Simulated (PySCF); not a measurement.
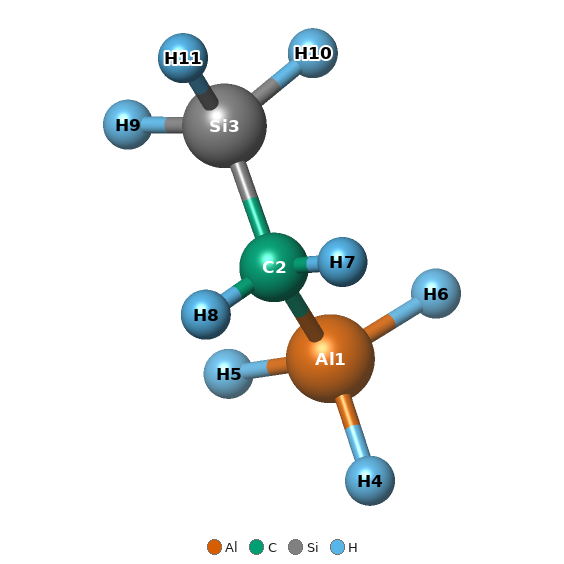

Charge −1, singlet. Computed geometry: PBE0-D3(BJ)/def2-SVP optimisation. No frequency run is at hand to confirm it as a minimum. Electric field gradients from the ground-state density, B3LYP/pcJ-1 (PySCF 2.14.0), non-relativistic apart from any core potentials.

Give the largest field-gradient component, the quadrupole coupling constant and the asymmetry for 27Al at Al1 (Q = 146.6 mb), 2H at H4 (Q = 2.86 mb), 2H at H5 (Q = 2.86 mb), 2H at H7 (Q = 2.86 mb), 2H at H9 (Q = 2.86 mb).

```tsv
atom	V_zz (a.u.)	e²qQ/h (MHz)	η
Al1	0.100	3.45	0.11
H4	0.095	0.064	0.02
H5	0.096	0.064	0.02
H7	0.293	0.197	0.07
H9	0.136	0.092	0.01
```

Run time: the B3LYP/pcJ-1 indirect spin-spin coupling run behind this (11 atoms in its input) took 12 s of wall time on one thread (processor not recorded).
